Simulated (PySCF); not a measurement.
# C₄H₁₄NPSi₂: what the fields show

Input

```
{"job": {"kind": "nmr", "xc": "PBE0", "basis": "pcSseg-1"}, "charge": 0, "multiplicity": 1}
C     -2.806012     0.321426    -0.656907
C     -2.065133    -0.072881     0.625876
N     -0.634496    -0.274500     0.503830
C     -0.247745    -1.404429    -0.322680
Si     1.597281    -1.756055     0.059717
Si     1.964343     0.484326     0.541293
P      3.258812     1.667395    -0.875389
C      0.124695     0.917959     0.185608
H     -3.864468     0.446287    -0.443489
H     -2.421139     1.259272    -1.051197
H     -2.696448    -0.449417    -1.416476
H     -2.490649    -1.004125     1.014465
H     -2.219405     0.703260     1.382903
H     -0.396052    -1.204173    -1.396721
H     -0.886689    -2.249431    -0.063756
H      2.246181    -2.385164    -1.097044
H      1.702585    -2.691369     1.182459
H      2.269763     0.830812     1.944553
H      4.439737     1.138684    -0.389927
H      3.357163     2.777340    -0.056553
H     -0.242187     1.734383     0.809284
H     -0.000547     1.229787    -0.866060
```

Launched as:

```sh
OMP_NUM_THREADS=1 python probes_run.py task.json out
```

Geometry: GFN2-xTB.

Level of theory: PBE0/pcSseg-1, SCF density, gas phase, non-relativistic (PySCF 2.14.0).

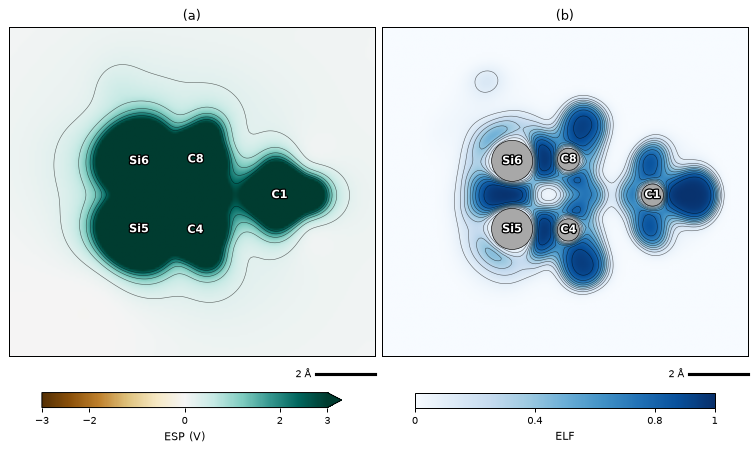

Figure 1. (a) molecular electrostatic potential; (b) ELF on the plane of atoms Si5, Si6 and C8. Grey discs cover the atomic cores in the ELF map.

**What does the map show?**

- The plane passes through C and Si nuclei.
- C–Si (1.92 Å): the ELF peaks at about 0.95 between the atoms: a shared electron pair.
- Si–Si (2.32 Å): the ELF peaks at about 1 between the atoms, as expected for a covalent bond.
- The potential has no marked negative region in this plane.

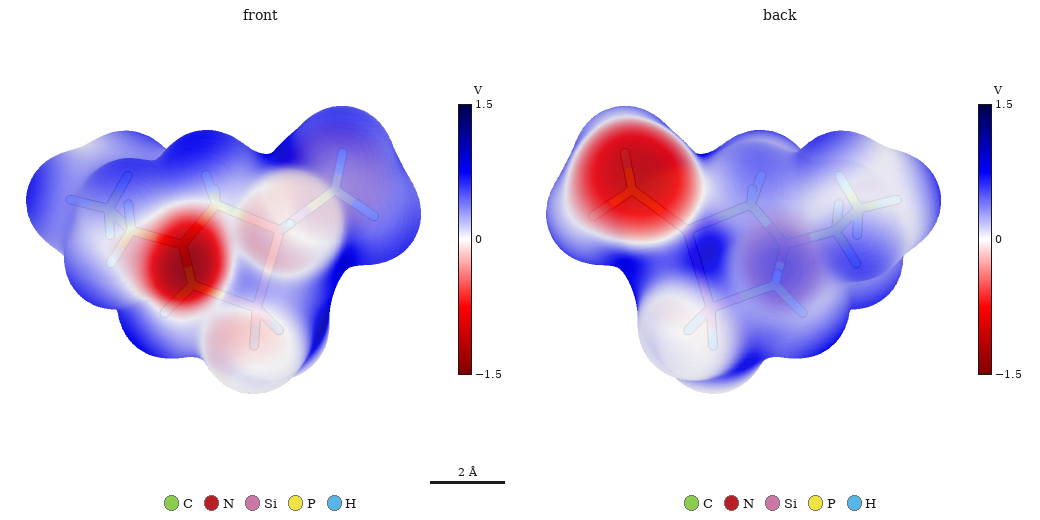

Figure 2. The electrostatic potential painted on the density surface at 0.002 e/bohr³, seen from the front and from behind; red is negative and blue positive.

**Describe the electrostatic potential map.**

The most negative region (about −1.2 V) lies over N3, the most positive (about +0.9 V) over Si5 and Si6. N3 is a likely acceptor of a hydrogen bond.

**What dipole moment does the calculation give?**

Its dipole moment is 0.95 D.

Time and hardware: the PBE0/pcSseg-1 NMR shielding run behind this (22 atoms in its input) needed 1.9 min of wall time on one thread of Arm Neoverse N1, with a peak memory of 1 GiB. The host was shared with other jobs, which can slow a run.
